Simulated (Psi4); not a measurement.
**Run report: CH₇FSi₂, molecular dynamics (part 1 of 3)**

System: CH₇FSi₂, SMILES F[SiH2]C[SiH3].
Method: B3LYP/6-31+G*, RKS, dispersion D4 (Psi4 1.11).

The geometry comes from this level: PBE0-D4/def2-TZVP.

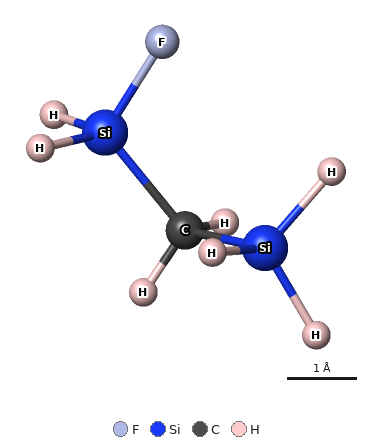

Fig. 1: The structure as given in the input (ball-and-stick view, seen at a tilt). Bond lengths as drawn: C–H 1.10 Å, C–Si 1.85 to 1.88 Å, F–Si 1.60 Å and H–Si 1.48 to 1.49 Å.

Input file (ch7fsi2_ase.py):
```python
import numpy as np
from ase.calculators.psi4 import Psi4
from ase.io import read
from ase import units
from ase.md.velocitydistribution import MaxwellBoltzmannDistribution, Stationary
from ase.md.verlet import VelocityVerlet

mol = read('ch7fsi2.xyz')
calc = Psi4(atoms=mol, method='b3lyp-d4', basis='6-31+G*', memory='1600MB', num_threads=1, charge=0, multiplicity=1, label='calc')
mol.calc = calc

MaxwellBoltzmannDistribution(mol, temperature_K=100.0, rng=np.random.default_rng(71))
Stationary(mol)
dyn = VelocityVerlet(mol, 1.0 * units.fs)
def show():
    ep, ek = mol.get_potential_energy(), mol.get_kinetic_energy()
    print(f'step {dyn.nsteps:3d}  Epot {ep:14.6f}  Ekin {ek:9.6f}  Etot {ep + ek:14.6f} eV  T {mol.get_temperature():7.1f} K')
dyn.attach(show)
dyn.run(40)
```

File ch7fsi2.xyz:
```
11
CH7FSi2
F     -1.629100     1.667400     0.202000
Si    -0.069200     1.498400     0.534400
C      0.349200    -0.305900     0.605500
Si    -0.157200    -1.306900    -0.899700
H      0.694000     2.172900    -0.545000
H      0.175700     2.177500     1.831400
H      1.437100    -0.385200     0.722600
H     -0.101300    -0.751100     1.498900
H     -1.636400    -1.388400    -0.995700
H      0.369900    -0.665700    -2.134100
H      0.392600    -2.686000    -0.812200
```

Hardware: 1 thread of AMD EPYC (Zen 3), 192 GiB of memory available, shared host.

Launch command:
```bash
python ch7fsi2_ase.py
```

Log:
```
gradient() will perform analytic gradient computation.

   => Loading Basis Set <=

    Name: 6-31+G*
    Role: ORBITAL
    Keyword: BASIS

   => B3LYP-D4(BJ,EEQ)ATM: Empirical Dispersion <=

        a1 =       0.408680
        a2 =       4.538071
       alp =      16.000000
        s6 =       1.000000
        s8 =       2.029294
        s9 =       1.000000
        ga =       3.000000
        gc =       2.000000
        wf =       6.000000

         ---------------------------------------------------------
                                   SCF
                              RKS Reference
                        1 Threads,   1525 MiB Core
         ---------------------------------------------------------

  ==> Geometry <==

    Molecular point group: c1
    Full point group: C1

    Geometry (in Angstrom), charge = 0, multiplicity = 1:

       Center              X                  Y                   Z               Mass
    ------------   -----------------  -----------------  -----------------  -----------------
         F           -1.282254057536     1.339970158670     0.175321202202    18.998403162730
         SI           0.271152115566     1.165658076056     0.562703231224    27.976926534650
         C            0.772576403524    -0.636982616415     0.558678418839    12.000000000000
         SI           0.136396307275    -1.666488652790    -0.905303024133    27.976926534650
         H            1.005763505190     1.966828125799    -0.457058862040     1.007825032230
         H            0.426880696400     1.787691010965     1.913991277963     1.007825032230
         H            1.876659815710    -0.629788650808     0.561846204166     1.007825032230
         H            0.455771844980    -1.071004374074     1.506351969542     1.007825032230
         H           -1.364235070934    -1.709451208726    -0.920909431060     1.007825032230
         H            0.643322138037    -1.038097255045    -2.176581737306     1.007825032230
         H            0.615113529091    -3.078461060698    -0.874219588548     1.007825032230

  Running in c1 symmetry.

  Rotational constants: A =      0.27030  B =      0.07552  C =      0.06396 [cm^-1]
  Rotational constants: A =   8103.29402  B =   2263.89026  C =   1917.43234 [MHz]
  Nuclear repulsion =  221.477560334590862

  Charge       = 0
  Multiplicity = 1
  Electrons    = 50
  Nalpha       = 25
  Nbeta        = 25

  ==> Algorithm <==

  SCF Algorithm Type is DF.
  DIIS enabled.
  MOM disabled.
  Fractional occupation disabled.
  Guess Type is SAD.
  Energy threshold   = 1.00e-08
  Density threshold  = 1.00e-08
  Integral threshold = 1.00e-12

  ==> Primary Basis <==

  Basis Set: 6-31+G*
    Blend: 6-31+G*
    Number of shells: 50
    Number of basis functions: 98
    Number of Cartesian functions: 98
    Spherical Harmonics?: false
    Max angular momentum: 2

  ==> DFT Potential <==

   => LibXC <=

    Version 7.1.2

   => Composite Functional: B3LYP-D4BJEEQATM <=

    B3LYP-d4bjeeqatm Hyb-GGA Exchange-Correlation Functional

    Deriv               =              1
    GGA                 =           TRUE
    Meta                =          FALSE

    Exchange Hybrid     =           TRUE
    MP2 Hybrid          =          FALSE

   => Exchange Functionals <=

    0.0800   Slater exchange
    0.7200         Becke 88

   => Exact (HF) Exchange <=

    0.2000               HF

   => Correlation Functionals <=

    0.1900   Vosko, Wilk & Nusair (VWN5_RPA)
    0.8100   Lee, Yang & Parr

   => LibXC Density Thresholds  <==

    XC_HYB_GGA_XC_B3LYP:  1.00E-15

   => Molecular Quadrature <=

    Radial Scheme          =       TREUTLER
    Pruning Scheme         =           NONE
    Nuclear Scheme         =       TREUTLER

    Blocking Scheme        =         OCTREE
    BS radius alpha        =              1
    Pruning alpha          =              1
    Radial Points          =             75
    Spherical Points       =            302
    Total Points           =         238236
    Total Blocks           =           1809
    Max Points             =            256
    Max Functions          =             97
    Weights Tolerance      =       1.00E-15

   => Loading Basis Set <=

    Name: (6-31+G* AUX)
    Role: JKFIT
    Keyword: DF_BASIS_SCF

  ==> Integral Setup <==

  DFHelper Memory: AOs need 0.054 GiB; user supplied 0.551 GiB.
  SCF_SUBTYPE=INCORE selected. In-core MEM_DF algorithm will be used.
  Using in-core AOs.

  ==> MemDFJK: Density-Fitted J/K Matrices <==

    J tasked:                   Yes
    K tasked:                   Yes
    wK tasked:                   No
    Memory [MiB]:               563
    Algorithm:                 Core
    Schwarz Cutoff:           1E-12
    Mask sparsity (%):       1.1662
    Fitting Condition:        1E-10

   => Auxiliary Basis Set <=

  Basis Set: (6-31+G* AUX)
    Blend: HEAVY-AUG-CC-PVDZ-JKFIT
    Number of shells: 199
    Number of basis functions: 677
    Number of Cartesian functions: 677
    Spherical Harmonics?: false
    Max angular momentum: 3

  Cached 100.0% of DFT collocation blocks in 0.567 [GiB].

  Minimum eigenvalue in the overlap matrix is 1.0216386748E-03.
  Reciprocal condition number of the overlap matrix is 1.1092307323E-04.
    Using symmetric orthogonalization.

  ==> Pre-Iterations <==

  SCF Guess: Superposition of Atomic Densities via on-the-fly atomic UHF (no occupation information).

   -------------------------
    Irrep   Nso     Nmo
   -------------------------
     A         98      98
   -------------------------
    Total      98      98
   -------------------------

  ==> Iterations <==

                           Total Energy        Delta E     RMS |[F,P]|

   @DF-RKS iter SAD:  -720.53104714882170   -7.20531e+02   0.00000e+00
   @DF-RKS iter   1:  -720.88899642519755   -3.57949e-01   8.56330e-03 ADIIS/DIIS
   @DF-RKS iter   2:  -720.56939040165446    3.19606e-01   1.11853e-02 ADIIS/DIIS
   @DF-RKS iter   3:  -721.23105788119983   -6.61667e-01   8.33744e-04 ADIIS/DIIS
   @DF-RKS iter   4:  -721.23260760075061   -1.54972e-03   6.22761e-04 ADIIS/DIIS
   @DF-RKS iter   5:  -721.23392051247299   -1.31291e-03   1.22938e-04 ADIIS/DIIS
   @DF-RKS iter   6:  -721.23399575709186   -7.52446e-05   1.49338e-05 DIIS
   @DF-RKS iter   7:  -721.23399716126960   -1.40418e-06   2.58734e-06 DIIS
   @DF-RKS iter   8:  -721.23399719958888   -3.83193e-08   3.07399e-07 DIIS
   @DF-RKS iter   9:  -721.23399720014288   -5.53996e-10   7.11652e-08 DIIS
   @DF-RKS iter  10:  -721.23399720017665   -3.37650e-11   1.28107e-08 DIIS
   @DF-RKS iter  11:  -721.23399720017767   -1.02318e-12   3.19548e-09 DIIS
  Energy and wave function converged.

  ==> Post-Iterations <==

   Electrons on quadrature grid:
      Ntotal   =   50.0000097486 ; deviation = 9.749e-06

    Orbital Energies [Eh]
    ---------------------

    Doubly Occupied:

       1A    -66.180365     2A    -66.142318     3A    -24.698569
       4A    -10.192792     5A     -5.323995     6A     -5.291371
       7A     -3.685321     8A     -3.681582     9A     -3.681285
      10A     -3.649931    11A     -3.649748    12A     -3.649621
      13A     -1.186593    14A     -0.722500    15A     -0.554376
      16A     -0.530052    17A     -0.460289    18A     -0.449711
      19A     -0.440215    20A     -0.429999    21A     -0.376589
      22A     -0.349276    23A     -0.346715    24A     -0.334091
      25A     -0.321638

    Virtual:

      26A     -0.011947    27A     -0.009024    28A      0.013598
      29A      0.017476    30A      0.029424    31A      0.039262
      32A      0.042872    33A      0.052546    34A      0.063183
      35A      0.065798    36A      0.071704    37A      0.079203
      38A      0.085148    39A      0.107574    40A      0.113920
      41A      0.114926    42A      0.126587    43A      0.151463
      44A      0.157494    45A      0.183762    46A      0.198485
      47A      0.270594    48A      0.278702    49A      0.281647
      50A      0.311689    51A      0.333339    52A      0.343166
      53A      0.352807    54A      0.368022    55A      0.389424
      56A      0.404840    57A      0.441721    58A      0.452288
      59A      0.484835    60A      0.549253    61A      0.578023
      62A      0.590884    63A      0.637897    64A      0.678210
      65A      0.691038    66A      0.700425    67A      0.746255
      68A      0.785954    69A      0.810239    70A      0.844235
      71A      0.912607    72A      0.934089    73A      0.993176
      74A      1.047306    75A      1.109102    76A      1.133316
      77A      1.150529    78A      1.165992    79A      1.212180
      80A      1.346212    81A      1.555712    82A      1.576998
      83A      1.606287    84A      1.747700    85A      1.760083
      86A      1.843343    87A      1.859058    88A      1.995376
      89A      2.034808    90A      2.071478    91A      2.169483
      92A      2.219158    93A      2.272914    94A      2.828696
      95A      2.955683    96A      2.970734    97A      4.219128
      98A      5.544881

    Final Occupation by Irrep:
              A
    DOCC [    25 ]
    NA   [    25 ]
    NB   [    25 ]

  @DF-RKS Final Energy:  -721.23399720017767

   => Energetics <=

    Nuclear Repulsion Energy =            221.4775603345908621
    One-Electron Energy =               -1437.9596761421851170
    Two-Electron Energy =                 543.9650597952360158
    DFT Exchange-Correlation Energy =     -48.7036976541548796
    Empirical Dispersion Energy =          -0.0132435336645457
    VV10 Nonlocal Energy =                  0.0000000000000000
    Total Energy =                       -721.2339972001776687

Computation Completed

Properties will be evaluated at   0.000000,   0.000000,   0.000000 [a0]

Properties computed using the SCF density matrix

 Multipole Moments:

 ------------------------------------------------------------------------------------
     Multipole            Electronic (a.u.)      Nuclear  (a.u.)        Total (a.u.)
 ------------------------------------------------------------------------------------

 L = 1.  Multiply by 2.5417464519 to convert [e a0] to [Debye]
 Dipole X            :         -3.9372485            4.6489649            0.7117164
 Dipole Y            :          4.5036919           -4.8113859           -0.3076940
 Dipole Z            :          0.9475612           -0.5915144            0.3560468
 Magnitude           :                                                    0.8532205

 ------------------------------------------------------------------------------------

	total time  =         14 seconds =       0.23 minutes

         ------------------------------------------------------------
                                   SCF GRAD
         ------------------------------------------------------------

  ==> Geometry <==

    Molecular point group: c1
    Full point group: C1

    Geometry (in Angstrom), charge = 0, multiplicity = 1:

       Center              X                  Y                   Z               Mass
    ------------   -----------------  -----------------  -----------------  -----------------
         F           -1.282254057536     1.339970158670     0.175321202202    18.998403162730
         SI           0.271152115566     1.165658076056     0.562703231224    27.976926534650
         C            0.772576403524    -0.636982616415     0.558678418839    12.000000000000
         SI           0.136396307275    -1.666488652790    -0.905303024133    27.976926534650
         H            1.005763505190     1.966828125799    -0.457058862040     1.007825032230
         H            0.426880696400     1.787691010965     1.913991277963     1.007825032230
         H            1.876659815710    -0.629788650808     0.561846204166     1.007825032230
         H            0.455771844980    -1.071004374074     1.506351969542     1.007825032230
         H           -1.364235070934    -1.709451208726    -0.920909431060     1.007825032230
         H            0.643322138037    -1.038097255045    -2.176581737306     1.007825032230
         H            0.615113529091    -3.078461060698    -0.874219588548     1.007825032230

  Nuclear repulsion =  221.477560334590862

  ==> Basis Set <==

  Basis Set: 6-31+G*
    Blend: 6-31+G*
    Number of shells: 50
    Number of basis functions: 98
    Number of Cartesian functions: 98
    Spherical Harmonics?: false
    Max angular momentum: 2

  ==> DFJKGrad: Density-Fitted SCF Gradients <==

    Gradient:                    1
    J tasked:                  Yes
    K tasked:                  Yes
    wK tasked:                  No
    Integrals threads:           1
    Memory [MiB]:             1144
    Schwarz Cutoff:          1E-12
    Fitting Condition:       1E-10

   => Auxiliary Basis Set <=

  Basis Set: (6-31+G* AUX)
    Blend: HEAVY-AUG-CC-PVDZ-JKFIT
    Number of shells: 199
    Number of basis functions: 677
    Number of Cartesian functions: 677
    Spherical Harmonics?: false
    Max angular momentum: 3

  ==> DFT Potential <==

   => LibXC <=

    Version 7.1.2

   => Composite Functional: B3LYP-D4BJEEQATM <=

    B3LYP-d4bjeeqatm Hyb-GGA Exchange-Correlation Functional

    Deriv               =              1
    GGA                 =           TRUE
    Meta                =          FALSE

    Exchange Hybrid     =           TRUE
    MP2 Hybrid          =          FALSE

   => Exchange Functionals <=

    0.0800   Slater exchange
    0.7200         Becke 88

   => Exact (HF) Exchange <=

    0.2000               HF

   => Correlation Functionals <=

    0.1900   Vosko, Wilk & Nusair (VWN5_RPA)
    0.8100   Lee, Yang & Parr

   => LibXC Density Thresholds  <==

    XC_HYB_GGA_XC_B3LYP:  1.00E-15

   => Molecular Quadrature <=

    Radial Scheme          =       TREUTLER
    Pruning Scheme         =           NONE
    Nuclear Scheme         =       TREUTLER

    Blocking Scheme        =         OCTREE
    BS radius alpha        =              1
    Pruning alpha          =              1
    Radial Points          =             75
    Spherical Points       =            302
    Total Points           =         238236
    Total Blocks           =           1809
    Max Points             =            256
    Max Functions          =             97
    Weights Tolerance      =       1.00E-15

  -Total Gradient:
     Atom            X                  Y                   Z
    ------   -----------------  -----------------  -----------------
       1        0.016588267057     0.001040095920     0.003114623376
       2       -0.013000892641    -0.006917477562    -0.003278591051
       3       -0.002544459746    -0.004173733881     0.003939521385
       4        0.002349170617    -0.002086924997     0.005712329555
       5       -0.001772924185     0.002802381793    -0.001921700032
       6       -0.001273813107     0.002458406763     0.002842683175
       7        0.002100859909     0.002848505391     0.000556007650
       8        0.001486924435     0.004368835411    -0.004074427555
       9       -0.005975775309    -0.001523345633    -0.000158313784
      10        0.003273342167     0.002590383332    -0.004868367815
      11       -0.001221085699    -0.001782701142    -0.001899906150

	total time  =          6 seconds =       0.10 minutes
```

Standard output:
```
step   0  Epot  -19625.798445  Ekin  0.067249  Etot  -19625.731196 eV  T    47.3 K
step   1  Epot  -19625.796970  Ekin  0.065845  Etot  -19625.731124 eV  T    46.3 K
step   2  Epot  -19625.791882  Ekin  0.060986  Etot  -19625.730896 eV  T    42.9 K
step   3  Epot  -19625.786432  Ekin  0.055735  Etot  -19625.730697 eV  T    39.2 K
step   4  Epot  -19625.783485  Ekin  0.052807  Etot  -19625.730678 eV  T    37.1 K
step   5  Epot  -19625.783232  Ekin  0.052404  Etot  -19625.730829 eV  T    36.9 K
step   6  Epot  -19625.783390  Ekin  0.052407  Etot  -19625.730983 eV  T    36.9 K
step   7  Epot  -19625.781664  Ekin  0.050680  Etot  -19625.730985 eV  T    35.6 K
step   8  Epot  -19625.778053  Ekin  0.047206  Etot  -19625.730846 eV  T    33.2 K
step   9  Epot  -19625.774643  Ekin  0.043922  Etot  -19625.730721 eV  T    30.9 K
step  10  Epot  -19625.773399  Ekin  0.042696  Etot  -19625.730703 eV  T    30.0 K
step  11  Epot  -19625.774713  Ekin  0.043959  Etot  -19625.730754 eV  T    30.9 K
step  12  Epot  -19625.777885  Ekin  0.047070  Etot  -19625.730815 eV  T    33.1 K
step  13  Epot  -19625.781997  Ekin  0.051111  Etot  -19625.730886 eV  T    35.9 K
step  14  Epot  -19625.785999  Ekin  0.055023  Etot  -19625.730976 eV  T    38.7 K
step  15  Epot  -19625.788606  Ekin  0.057554  Etot  -19625.731053 eV  T    40.5 K
step  16  Epot  -19625.788787  Ekin  0.057735  Etot  -19625.731052 eV  T    40.6 K
step  17  Epot  -19625.786687  Ekin  0.055740  Etot  -19625.730947 eV  T    39.2 K
step  18  Epot  -19625.783974  Ekin  0.053167  Etot  -19625.730807 eV  T    37.4 K
step  19  Epot  -19625.782725  Ekin  0.051955  Etot  -19625.730770 eV  T    36.5 K
step  20  Epot  -19625.783383  Ekin  0.052491  Etot  -19625.730892 eV  T    36.9 K
step  21  Epot  -19625.783991  Ekin  0.052943  Etot  -19625.731048 eV  T    37.2 K
step  22  Epot  -19625.782022  Ekin  0.050958  Etot  -19625.731064 eV  T    35.8 K
step  23  Epot  -19625.776983  Ekin  0.046078  Etot  -19625.730905 eV  T    32.4 K
step  24  Epot  -19625.770991  Ekin  0.040300  Etot  -19625.730690 eV  T    28.3 K
step  25  Epot  -19625.767015  Ekin  0.036449  Etot  -19625.730566 eV  T    25.6 K
step  26  Epot  -19625.766652  Ekin  0.036062  Etot  -19625.730591 eV  T    25.4 K
step  27  Epot  -19625.769191  Ekin  0.038483  Etot  -19625.730708 eV  T    27.1 K
step  28  Epot  -19625.772460  Ekin  0.041662  Etot  -19625.730798 eV  T    29.3 K
step  29  Epot  -19625.774616  Ekin  0.043830  Etot  -19625.730786 eV  T    30.8 K
step  30  Epot  -19625.775284  Ekin  0.044588  Etot  -19625.730696 eV  T    31.4 K
step  31  Epot  -19625.775247  Ekin  0.044657  Etot  -19625.730591 eV  T    31.4 K
step  32  Epot  -19625.775538  Ekin  0.045036  Etot  -19625.730503 eV  T    31.7 K
step  33  Epot  -19625.776935  Ekin  0.046483  Etot  -19625.730453 eV  T    32.7 K
step  34  Epot  -19625.779670  Ekin  0.049200  Etot  -19625.730470 eV  T    34.6 K
step  35  Epot  -19625.783072  Ekin  0.052522  Etot  -19625.730550 eV  T    36.9 K
step  36  Epot  -19625.785674  Ekin  0.055034  Etot  -19625.730639 eV  T    38.7 K
```

Cost: the Psi4 run behind this (11 atoms in its input) took 10 min of wall time on one thread of AMD EPYC 7R43 (Zen 3). The machine was shared with other jobs.
